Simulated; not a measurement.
# Molecular dynamics of SiH$_{2}$ClF$_{3}$ (part 1 of 3)

The run: molecular dynamics of SiH$_{2}$ClF$_{3}$. Method and program: RKS PBE0-D4/def2-mTZVP.

It belongs to a series of runs on one base structure; here: dynamics from the highest image of the converged band. Figures and captions count atoms from 1; the log counts them from 0 in places.

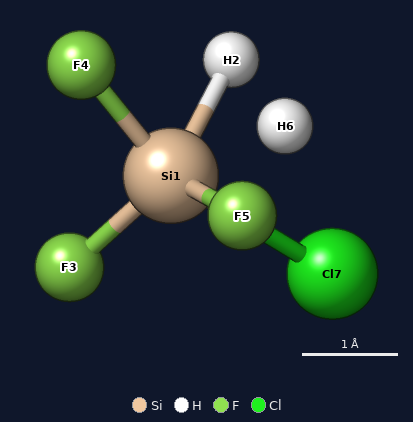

**Figure 1.** The starting structure (ball-and-stick view, seen at a tilt; atoms are numbered from 1 in the order of the input). Bond lengths as drawn: Cl–Si 2.37 Å, F–Si 1.57 to 1.60 Å and H–Si 1.66 Å.

**Input file**
```yaml
crystal:
  periodic: [false, false, false]
  atoms:
    - { symbol: Si, position_ang: [-0.359637, -0.22199, -0.18835] }
    - { symbol: H, position_ang: [-0.033359, 1.061884, 0.811637] }
    - { symbol: F, position_ang: [-0.251172, -0.018005, -1.746204] }
    - { symbol: F, position_ang: [-1.876178, 0.210998, 0.065197] }
    - { symbol: F, position_ang: [-0.36148, -1.674589, 0.420062] }
    - { symbol: H, position_ang: [0.876592, 0.802753, 0.659413] }
    - { symbol: Cl, position_ang: [2.005236, -0.161054, -0.021755] }
basis:
  gaussian: { orbitals: def2-mTZVP }
hamiltonian:
  xc: pbe0
  dispersion: d4
md:
  timestep: 0.5
  n_steps: 200
  ensemble: nve
  temperature: 100.0
  initial_velocities: maxwell_boltzmann
  seed: 10325
```

Run on 2 threads of Intel Xeon (Sapphire Rapids), 16 GiB of memory available, shared host.

Launch command:
```bash
dft run input.yaml --threads 2 --pin off --max-ram 3072MiB --backend cpu --events-out ev --progress --plain --runs-dir out
```

**Log**
```
Engine: dft, x86_64-unknown-linux-gnu
Functional definition: PBE0
  parameter a = 0.25
  parameter kappa = 0.804
  parameter beta = 0.06672455060314922
  exchange = (1 - a)*pbe_x(kappa = kappa, mu = beta*pi^2/3) + a*exact_x
  correlation = pbe_c(beta = beta)
985 factors; integrals over basis functions are off by at most 7.7e-4 eV
mean field evaluation 1: about -28571.5712 eV, gradient 5.3e1 eV
mean field evaluation 2: about -28566.9283 eV, gradient 8.0e1 eV
mean field evaluation 4: about -28575.3323 eV, gradient 1.4e0 eV
mean field evaluation 8: about -28575.3621 eV, gradient 1.9e-2 eV
mean field -28575.36210040 eV, -1050.1251881137 hartree, gradient 1.1e-5 eV, S^2 0.000000; 0 other end points of the search recorded, 0 dependent functions left out
the calculation of the forces begins
reference -28575.36212476 eV, -1050.1251890090 hartree; 30, 30 occupied and 77, 77 virtual orbitals, 985 factors
md step     0: t =     0.00 fs  T =   100.0 K  F+E_penalty+E_count = -28575.48532184 eV  E_kin = 0.064630 eV  conserved = -28575.42069185 eV  (25 SCF iters)
these checks for a lower state are left out or cut short: starts, cluster_reference, orbital_swaps, neighbouring_geometries, increment
985 factors; integrals over basis functions are off by at most 7.8e-4 eV
mean field evaluation 16: about -28575.3351 eV, gradient 5.2e-1 eV
mean field -28575.36143026 eV, -1050.1251634865 hartree, gradient 1.5e-5 eV, S^2 0.000000; 0 other end points of the search recorded, 0 dependent functions left out
the calculation of the forces begins
reference -28575.36145462 eV, -1050.1251643815 hartree; 30, 30 occupied and 77, 77 virtual orbitals, 985 factors
md step     1: t =     0.50 fs  T =    98.9 K  F+E_penalty+E_count = -28575.48461450 eV  E_kin = 0.063924 eV  conserved = -28575.42069017 eV  (25 SCF iters)
[... from here on the SCF iterations and repeated set-up lines of each step are left out, up to the last step ...]
md step     2: t =     1.00 fs  T =    95.7 K  F+E_penalty+E_count = -28575.48249982 eV  E_kin = 0.061821 eV  conserved = -28575.42067836 eV  (25 SCF iters)
md step     3: t =     1.50 fs  T =    90.5 K  F+E_penalty+E_count = -28575.47917670 eV  E_kin = 0.058520 eV  conserved = -28575.42065709 eV  (24 SCF iters)
md step     4: t =     2.00 fs  T =    84.1 K  F+E_penalty+E_count = -28575.47499154 eV  E_kin = 0.054363 eV  conserved = -28575.42062877 eV  (24 SCF iters)
md step     5: t =     2.50 fs  T =    77.1 K  F+E_penalty+E_count = -28575.47039770 eV  E_kin = 0.049800 eV  conserved = -28575.42059785 eV  (25 SCF iters)
md step     6: t =     3.00 fs  T =    70.1 K  F+E_penalty+E_count = -28575.46588478 eV  E_kin = 0.045315 eV  conserved = -28575.42057000 eV  (24 SCF iters)
md step     7: t =     3.50 fs  T =    64.0 K  F+E_penalty+E_count = -28575.46189006 eV  E_kin = 0.041339 eV  conserved = -28575.42055089 eV  (24 SCF iters)
md step     8: t =     4.00 fs  T =    59.1 K  F+E_penalty+E_count = -28575.45871268 eV  E_kin = 0.038169 eV  conserved = -28575.42054418 eV  (25 SCF iters)
md step     9: t =     4.50 fs  T =    55.6 K  F+E_penalty+E_count = -28575.45645758 eV  E_kin = 0.035907 eV  conserved = -28575.42055037 eV  (24 SCF iters)
md step    10: t =     5.00 fs  T =    53.3 K  F+E_penalty+E_count = -28575.45502733 eV  E_kin = 0.034461 eV  conserved = -28575.42056677 eV  (24 SCF iters)
md step    11: t =     5.50 fs  T =    52.0 K  F+E_penalty+E_count = -28575.45416449 eV  E_kin = 0.033576 eV  conserved = -28575.42058814 eV  (25 SCF iters)
md step    12: t =     6.00 fs  T =    50.9 K  F+E_penalty+E_count = -28575.45353112 eV  E_kin = 0.032922 eV  conserved = -28575.42060870 eV  (24 SCF iters)
md step    13: t =     6.50 fs  T =    49.8 K  F+E_penalty+E_count = -28575.45279867 eV  E_kin = 0.032175 eV  conserved = -28575.42062358 eV  (24 SCF iters)
md step    14: t =     7.00 fs  T =    48.1 K  F+E_penalty+E_count = -28575.45172379 eV  E_kin = 0.031094 eV  conserved = -28575.42063005 eV  (24 SCF iters)
md step    15: t =     7.50 fs  T =    45.7 K  F+E_penalty+E_count = -28575.45019306 eV  E_kin = 0.029566 eV  conserved = -28575.42062750 eV  (24 SCF iters)
md step    16: t =     8.00 fs  T =    42.7 K  F+E_penalty+E_count = -28575.44823371 eV  E_kin = 0.027616 eV  conserved = -28575.42061736 eV  (24 SCF iters)
md step    17: t =     8.50 fs  T =    39.3 K  F+E_penalty+E_count = -28575.44599533 eV  E_kin = 0.025393 eV  conserved = -28575.42060196 eV  (25 SCF iters)
md step    18: t =     9.00 fs  T =    35.8 K  F+E_penalty+E_count = -28575.44371438 eV  E_kin = 0.023130 eV  conserved = -28575.42058394 eV  (24 SCF iters)
md step    19: t =     9.50 fs  T =    32.7 K  F+E_penalty+E_count = -28575.44167118 eV  E_kin = 0.021105 eV  conserved = -28575.42056606 eV  (24 SCF iters)
md step    20: t =    10.00 fs  T =    30.3 K  F+E_penalty+E_count = -28575.44014656 eV  E_kin = 0.019596 eV  conserved = -28575.42055074 eV  (29 SCF iters)
md step    21: t =    10.50 fs  T =    29.2 K  F+E_penalty+E_count = -28575.43938314 eV  E_kin = 0.018843 eV  conserved = -28575.42053981 eV  (24 SCF iters)
md step    22: t =    11.00 fs  T =    29.4 K  F+E_penalty+E_count = -28575.43955419 eV  E_kin = 0.019019 eV  conserved = -28575.42053469 eV  (24 SCF iters)
md step    23: t =    11.50 fs  T =    31.3 K  F+E_penalty+E_count = -28575.44074092 eV  E_kin = 0.020205 eV  conserved = -28575.42053617 eV  (24 SCF iters)
md step    24: t =    12.00 fs  T =    34.6 K  F+E_penalty+E_count = -28575.44291938 eV  E_kin = 0.022375 eV  conserved = -28575.42054447 eV  (24 SCF iters)
md step    25: t =    12.50 fs  T =    39.3 K  F+E_penalty+E_count = -28575.44595703 eV  E_kin = 0.025398 eV  conserved = -28575.42055919 eV  (25 SCF iters)
md step    26: t =    13.00 fs  T =    44.9 K  F+E_penalty+E_count = -28575.44961948 eV  E_kin = 0.029040 eV  conserved = -28575.42057934 eV  (24 SCF iters)
md step    27: t =    13.50 fs  T =    51.0 K  F+E_penalty+E_count = -28575.45358747 eV  E_kin = 0.032984 eV  conserved = -28575.42060326 eV  (24 SCF iters)
md step    28: t =    14.00 fs  T =    57.0 K  F+E_penalty+E_count = -28575.45748481 eV  E_kin = 0.036856 eV  conserved = -28575.42062858 eV  (23 SCF iters)
md step    29: t =    14.50 fs  T =    62.3 K  F+E_penalty+E_count = -28575.46091715 eV  E_kin = 0.040265 eV  conserved = -28575.42065221 eV  (24 SCF iters)
md step    30: t =    15.00 fs  T =    66.3 K  F+E_penalty+E_count = -28575.46352123 eV  E_kin = 0.042850 eV  conserved = -28575.42067075 eV  (23 SCF iters)
md step    31: t =    15.50 fs  T =    68.6 K  F+E_penalty+E_count = -28575.46502070 eV  E_kin = 0.044340 eV  conserved = -28575.42068056 eV  (23 SCF iters)
md step    32: t =    16.00 fs  T =    69.0 K  F+E_penalty+E_count = -28575.46528249 eV  E_kin = 0.044604 eV  conserved = -28575.42067843 eV  (24 SCF iters)
md step    33: t =    16.50 fs  T =    67.6 K  F+E_penalty+E_count = -28575.46436180 eV  E_kin = 0.043699 eV  conserved = -28575.42066323 eV  (24 SCF iters)
md step    34: t =    17.00 fs  T =    64.8 K  F+E_penalty+E_count = -28575.46251767 eV  E_kin = 0.041881 eV  conserved = -28575.42063650 eV  (24 SCF iters)
md step    35: t =    17.50 fs  T =    61.2 K  F+E_penalty+E_count = -28575.46018528 eV  E_kin = 0.039582 eV  conserved = -28575.42060298 eV  (24 SCF iters)
md step    36: t =    18.00 fs  T =    57.8 K  F+E_penalty+E_count = -28575.45789837 eV  E_kin = 0.037328 eV  conserved = -28575.42057040 eV  (23 SCF iters)
md step    37: t =    18.50 fs  T =    55.1 K  F+E_penalty+E_count = -28575.45617159 eV  E_kin = 0.035625 eV  conserved = -28575.42054684 eV  (24 SCF iters)
md step    38: t =    19.00 fs  T =    53.9 K  F+E_penalty+E_count = -28575.45537554 eV  E_kin = 0.034837 eV  conserved = -28575.42053825 eV  (25 SCF iters)
md step    39: t =    19.50 fs  T =    54.3 K  F+E_penalty+E_count = -28575.45564537 eV  E_kin = 0.035099 eV  conserved = -28575.42054628 eV  (25 SCF iters)
md step    40: t =    20.00 fs  T =    56.2 K  F+E_penalty+E_count = -28575.45685810 eV  E_kin = 0.036291 eV  conserved = -28575.42056721 eV  (25 SCF iters)
md step    41: t =    20.50 fs  T =    58.9 K  F+E_penalty+E_count = -28575.45869001 eV  E_kin = 0.038097 eV  conserved = -28575.42059340 eV  (25 SCF iters)
md step    42: t =    21.00 fs  T =    62.1 K  F+E_penalty+E_count = -28575.46073306 eV  E_kin = 0.040117 eV  conserved = -28575.42061621 eV  (25 SCF iters)
md step    43: t =    21.50 fs  T =    65.0 K  F+E_penalty+E_count = -28575.46262897 eV  E_kin = 0.042000 eV  conserved = -28575.42062863 eV  (25 SCF iters)
md step    44: t =    22.00 fs  T =    67.4 K  F+E_penalty+E_count = -28575.46417973 eV  E_kin = 0.043553 eV  conserved = -28575.42062683 eV  (28 SCF iters)
md step    45: t =    22.50 fs  T =    69.3 K  F+E_penalty+E_count = -28575.46540911 eV  E_kin = 0.044798 eV  conserved = -28575.42061073 eV  (25 SCF iters)
md step    46: t =    23.00 fs  T =    71.2 K  F+E_penalty+E_count = -28575.46656840 eV  E_kin = 0.045986 eV  conserved = -28575.42058267 eV  (24 SCF iters)
md step    47: t =    23.50 fs  T =    73.6 K  F+E_penalty+E_count = -28575.46809869 eV  E_kin = 0.047552 eV  conserved = -28575.42054702 eV  (24 SCF iters)
md step    48: t =    24.00 fs  T =    77.4 K  F+E_penalty+E_count = -28575.47056299 eV  E_kin = 0.050054 eV  conserved = -28575.42050894 eV  (23 SCF iters)
md step    49: t =    24.50 fs  T =    83.7 K  F+E_penalty+E_count = -28575.47456416 eV  E_kin = 0.054090 eV  conserved = -28575.42047386 eV  (24 SCF iters)
md step    50: t =    25.00 fs  T =    93.2 K  F+E_penalty+E_count = -28575.48065793 eV  E_kin = 0.060211 eV  conserved = -28575.42044726 eV  (25 SCF iters)
md step    51: t =    25.50 fs  T =   106.5 K  F+E_penalty+E_count = -28575.48926561 eV  E_kin = 0.068831 eV  conserved = -28575.42043480 eV  (24 SCF iters)
md step    52: t =    26.00 fs  T =   124.0 K  F+E_penalty+E_count = -28575.50058884 eV  E_kin = 0.080147 eV  conserved = -28575.42044183 eV  (24 SCF iters)
md step    53: t =    26.50 fs  T =   145.5 K  F+E_penalty+E_count = -28575.51453257 eV  E_kin = 0.094060 eV  conserved = -28575.42047264 eV  (26 SCF iters)
md step    54: t =    27.00 fs  T =   170.4 K  F+E_penalty+E_count = -28575.53065191 eV  E_kin = 0.110124 eV  conserved = -28575.42052816 eV  (31 SCF iters)
md step    55: t =    27.50 fs  T =   197.4 K  F+E_penalty+E_count = -28575.54815798 eV  E_kin = 0.127556 eV  conserved = -28575.42060216 eV  (31 SCF iters)
md step    56: t =    28.00 fs  T =   224.9 K  F+E_penalty+E_count = -28575.56603826 eV  E_kin = 0.145361 eV  conserved = -28575.42067703 eV  (31 SCF iters)
md step    57: t =    28.50 fs  T =   251.6 K  F+E_penalty+E_count = -28575.58334741 eV  E_kin = 0.162625 eV  conserved = -28575.42072237 eV  (30 SCF iters)
md step    58: t =    29.00 fs  T =   276.9 K  F+E_penalty+E_count = -28575.59967142 eV  E_kin = 0.178968 eV  conserved = -28575.42070332 eV  (31 SCF iters)
md step    59: t =    29.50 fs  T =   301.7 K  F+E_penalty+E_count = -28575.61562224 eV  E_kin = 0.195019 eV  conserved = -28575.42060282 eV  (31 SCF iters)
md step    60: t =    30.00 fs  T =   328.9 K  F+E_penalty+E_count = -28575.63302214 eV  E_kin = 0.212572 eV  conserved = -28575.42045032 eV  (30 SCF iters)
md step    61: t =    30.50 fs  T =   362.1 K  F+E_penalty+E_count = -28575.65438166 eV  E_kin = 0.234055 eV  conserved = -28575.42032700 eV  (25 SCF iters)
md step    62: t =    31.00 fs  T =   404.3 K  F+E_penalty+E_count = -28575.68164723 eV  E_kin = 0.261326 eV  conserved = -28575.42032095 eV  (25 SCF iters)
md step    63: t =    31.50 fs  T =   455.6 K  F+E_penalty+E_count = -28575.71491014 eV  E_kin = 0.294456 eV  conserved = -28575.42045389 eV  (24 SCF iters)
md step    64: t =    32.00 fs  T =   512.9 K  F+E_penalty+E_count = -28575.75211604 eV  E_kin = 0.331462 eV  conserved = -28575.42065407 eV  (31 SCF iters)
md step    65: t =    32.50 fs  T =   571.5 K  F+E_penalty+E_count = -28575.79015205 eV  E_kin = 0.369335 eV  conserved = -28575.42081712 eV  (27 SCF iters, 3 dispersion substeps)
md step    66: t =    33.00 fs  T =   627.7 K  F+E_penalty+E_count = -28575.82655752 eV  E_kin = 0.405696 eV  conserved = -28575.42086177 eV  (30 SCF iters, 3 dispersion substeps)
md step    67: t =    33.50 fs  T =   680.6 K  F+E_penalty+E_count = -28575.86068865 eV  E_kin = 0.439904 eV  conserved = -28575.42078481 eV  (30 SCF iters, 3 dispersion substeps)
md step    68: t =    34.00 fs  T =   732.0 K  F+E_penalty+E_count = -28575.89370150 eV  E_kin = 0.473063 eV  conserved = -28575.42063859 eV  (30 SCF iters, 3 dispersion substeps)
md step    69: t =    34.50 fs  T =   784.7 K  F+E_penalty+E_count = -28575.92764766 eV  E_kin = 0.507155 eV  conserved = -28575.42049280 eV  (30 SCF iters, 3 dispersion substeps)
md step    70: t =    35.00 fs  T =   841.8 K  F+E_penalty+E_count = -28575.96446927 eV  E_kin = 0.544061 eV  conserved = -28575.42040848 eV  (30 SCF iters, 3 dispersion substeps)
md step    71: t =    35.50 fs  T =   904.9 K  F+E_penalty+E_count = -28576.00526976 eV  E_kin = 0.584842 eV  conserved = -28575.42042777 eV  (29 SCF iters, 3 dispersion substeps)
md step    72: t =    36.00 fs  T =   973.5 K  F+E_penalty+E_count = -28576.04974491 eV  E_kin = 0.629180 eV  conserved = -28575.42056470 eV  (29 SCF iters, 3 dispersion substeps)
md step    73: t =    36.50 fs  T =  1044.6 K  F+E_penalty+E_count = -28576.09591268 eV  E_kin = 0.675124 eV  conserved = -28575.42078912 eV  (30 SCF iters, 3 dispersion substeps)
md step    74: t =    37.00 fs  T =  1113.3 K  F+E_penalty+E_count = -28576.14053822 eV  E_kin = 0.719525 eV  conserved = -28575.42101346 eV  (30 SCF iters, 3 dispersion substeps)
md step    75: t =    37.50 fs  T =  1175.0 K  F+E_penalty+E_count = -28576.18049235 eV  E_kin = 0.759385 eV  conserved = -28575.42110739 eV  (30 SCF iters, 3 dispersion substeps)
md step    76: t =    38.00 fs  T =  1228.2 K  F+E_penalty+E_count = -28576.21472555 eV  E_kin = 0.793754 eV  conserved = -28575.42097149 eV  (30 SCF iters, 3 dispersion substeps)
md step    77: t =    38.50 fs  T =  1276.5 K  F+E_penalty+E_count = -28576.24564953 eV  E_kin = 0.824997 eV  conserved = -28575.42065232 eV  (29 SCF iters, 3 dispersion substeps)
md step    78: t =    39.00 fs  T =  1327.4 K  F+E_penalty+E_count = -28576.27826598 eV  E_kin = 0.857888 eV  conserved = -28575.42037753 eV  (29 SCF iters, 3 dispersion substeps)
md step    79: t =    39.50 fs  T =  1386.9 K  F+E_penalty+E_count = -28576.31672181 eV  E_kin = 0.896336 eV  conserved = -28575.42038603 eV  (30 SCF iters, 3 dispersion substeps)
md step    80: t =    40.00 fs  T =  1454.7 K  F+E_penalty+E_count = -28576.36085171 eV  E_kin = 0.940171 eV  conserved = -28575.42068110 eV  (29 SCF iters, 3 dispersion substeps)
md step    81: t =    40.50 fs  T =  1524.3 K  F+E_penalty+E_count = -28576.40616066 eV  E_kin = 0.985139 eV  conserved = -28575.42102173 eV  (31 SCF iters, 3 dispersion substeps)
md step    82: t =    41.00 fs  T =  1587.8 K  F+E_penalty+E_count = -28576.44735898 eV  E_kin = 1.026193 eV  conserved = -28575.42116562 eV  (31 SCF iters, 3 dispersion substeps)
md step    83: t =    41.50 fs  T =  1641.6 K  F+E_penalty+E_count = -28576.48203225 eV  E_kin = 1.060977 eV  conserved = -28575.42105542 eV  (30 SCF iters, 3 dispersion substeps)
md step    84: t =    42.00 fs  T =  1687.9 K  F+E_penalty+E_count = -28576.51165725 eV  E_kin = 1.090861 eV  conserved = -28575.42079615 eV  (28 SCF iters, 3 dispersion substeps)
md step    85: t =    42.50 fs  T =  1732.3 K  F+E_penalty+E_count = -28576.54010354 eV  E_kin = 1.119565 eV  conserved = -28575.42053892 eV  (30 SCF iters, 3 dispersion substeps)
md step    86: t =    43.00 fs  T =  1780.8 K  F+E_penalty+E_count = -28576.57130017 eV  E_kin = 1.150901 eV  conserved = -28575.42039922 eV  (30 SCF iters, 3 dispersion substeps)
md step    87: t =    43.50 fs  T =  1836.6 K  F+E_penalty+E_count = -28576.60739909 eV  E_kin = 1.186967 eV  conserved = -28575.42043173 eV  (30 SCF iters, 3 dispersion substeps)
md step    88: t =    44.00 fs  T =  1898.9 K  F+E_penalty+E_count = -28576.64789615 eV  E_kin = 1.227267 eV  conserved = -28575.42062952 eV  (30 SCF iters, 3 dispersion substeps)
md step    89: t =    44.50 fs  T =  1963.2 K  F+E_penalty+E_count = -28576.68974775 eV  E_kin = 1.268831 eV  conserved = -28575.42091723 eV  (30 SCF iters, 3 dispersion substeps)
md step    90: t =    45.00 fs  T =  2023.0 K  F+E_penalty+E_count = -28576.72859699 eV  E_kin = 1.307448 eV  conserved = -28575.42114944 eV  (30 SCF iters, 3 dispersion substeps)
md step    91: t =    45.50 fs  T =  2073.2 K  F+E_penalty+E_count = -28576.76107608 eV  E_kin = 1.339917 eV  conserved = -28575.42115957 eV  (30 SCF iters, 3 dispersion substeps)
md step    92: t =    46.00 fs  T =  2114.2 K  F+E_penalty+E_count = -28576.78731067 eV  E_kin = 1.366426 eV  conserved = -28575.42088465 eV  (30 SCF iters, 3 dispersion substeps)
```

Run time: the PBE0-D4/def2-mTZVP dynamics run behind this (7 atoms in its input) took 8 min of wall time on 2 threads of Intel Xeon Platinum 8488C (Sapphire Rapids). The machine was shared, and the program was a development build.
